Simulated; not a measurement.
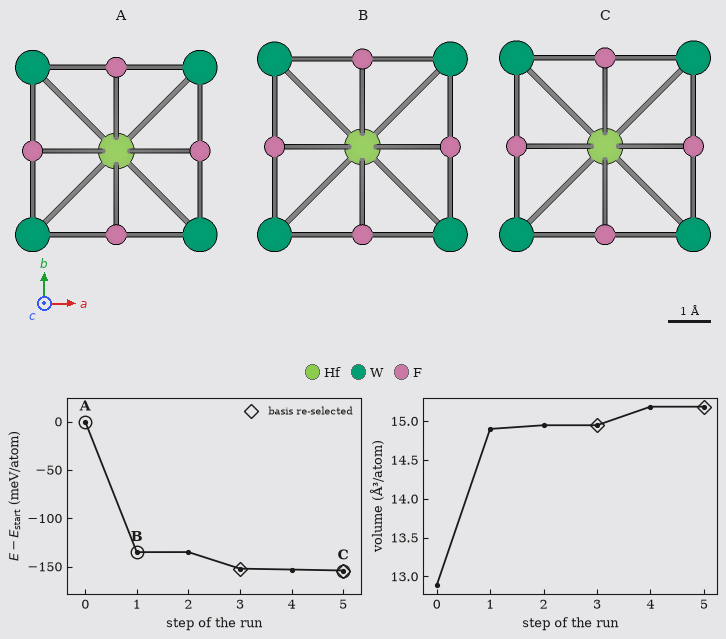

Frames of a relaxation of solid HfWF₃ (a generated structure, set up in Pm-3m) (coarse preliminary run), marked on the history of the run. The picture is a ball-and-stick view of the cell of the calculation, seen along the c axis.

Method: DFT PBE, scalar-relativistic, plane waves, PAW.

The input:
```yaml
crystal:
  lattice:
    - [4.00885467, 0.0, 0.0]
    - [0.0, 4.00885467, 0.0]
    - [0.0, 0.0, 4.00885467]
  atoms:
    - { symbol: Hf, position: [0.5, 0.5, 0.5] }
    - { symbol: W, position: [0.0, 0.0, 0.0] }
    - { symbol: F, position: [0.5, 0.0, 0.0] }
    - { symbol: F, position: [0.0, 0.5, 0.0] }
    - { symbol: F, position: [0.0, 0.0, 0.5] }
basis:
  ecutwfc: 420
kpoints:
  mp_grid: { grid: [4, 4, 4] }
hamiltonian:
  xc: pbe
scf:
  occupations: { method: gaussian, width: 0.1 }
  lower_state_search: "off"
output:
  forces: true
  stress: true
  eigenvalues: true
relax:
  adjacent_minimum: "off"
  f_tol: 0.04
  max_steps: 70
  cell: { stress_tol: 0.4 }
```

Command:
```bash
dft run input.yaml --threads 1 --pin off --max-ram 2048MiB --backend cpu --events-out ev --progress --plain --runs-dir out
```

**Describe the path.**

No atom moves by more than 0.005 Å relative to the cell. The drawn cell changes as follows: a = b = c 4.009 → 4.234 Å (+5.6 %); the volume changes by +17.9 %. Among the contacts that change: Hf1–F3 2.835 → 2.994 Å, W2–F3 2.004 → 2.117 Å. The space group stays Pm-3m (No. 221). After 3 accepted moves (5 points after the start) the energy has fallen by 154 meV per atom. All forces vanish by symmetry, so only the cell relaxes. The pressure goes from 24.75 to 0.40 GPa. The SCF was repeated twice at an unchanged geometry on a basis and grid sized afresh for the cell, which shifted the energy by 17.1 meV per atom at most. Energy changes below include the shifts from bases selected anew. From step 0 to 1: volume +15.6 %, energy −135 meV per atom. From step 1 to 5: volume +1.9 %, energy −19.0 meV per atom.

Limits of the set-up: the k-point mesh may be coarse for a cell with partly filled bands; an odd number of electrons was run without spin polarisation, which fails if the electron would localise.

Run time: the PBE cell relaxation behind this (5 atoms in its input) took 11 s on one thread of Intel Xeon Platinum 8375C (Ice Lake), with a peak memory of 0.39 GiB. The host was shared, and the program was a development build.
